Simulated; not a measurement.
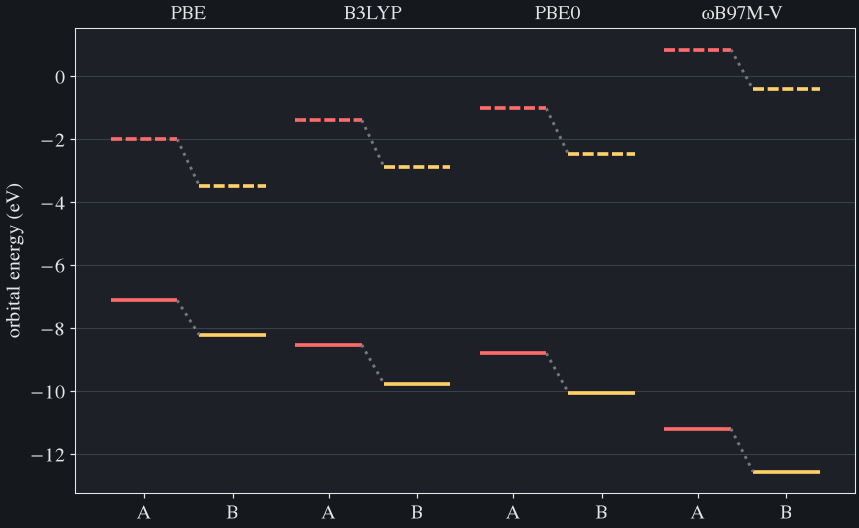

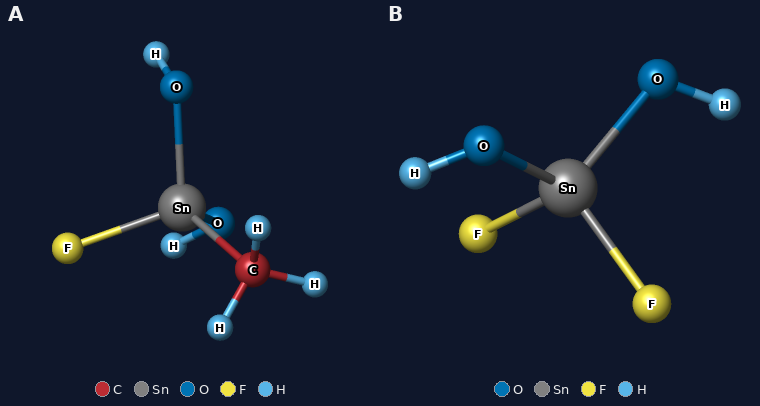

One change: A, CH₅FO₂Sn (SMILES [CH3][Sn]([OH])([OH])[F]), becomes B, SnH₂O₂F₂ (SMILES [OH][Sn]([OH])([F])[F]). CH₃ on Sn is replaced by F. HOMO (solid) and LUMO (dashed) computed in def2-TZVPP at PBE0-D4/def2-TZVP geometries, both minima by their frequencies, gas phase. Empty levels above zero depend strongly on the basis.

What does the change do to HOMO and LUMO?

PBE: the HOMO falls by 1.10 eV, the LUMO falls by 1.48 eV, and the separation goes from 5.12 to 4.74 eV. B3LYP: the HOMO falls by 1.23 eV, the LUMO falls by 1.48 eV, and the separation goes from 7.14 to 6.89 eV. PBE0: the HOMO falls by 1.25 eV, the LUMO falls by 1.46 eV, and the separation goes from 7.78 to 7.57 eV. ωB97M-V: the HOMO falls by 1.36 eV, the LUMO falls by 1.27 eV, and the separation goes from 12.05 to 12.14 eV.

Do the functionals agree on the effect?

They agree on the direction for both levels; the HOMO shift lies between −1.36 and −1.10 eV and the LUMO shift between −1.48 and −1.27 eV, while the separations themselves differ by up to 7.4 eV between functionals.

Caveats: core potentials past krypton; spin-orbit coupling is left out, and with Sn it can shift these values.
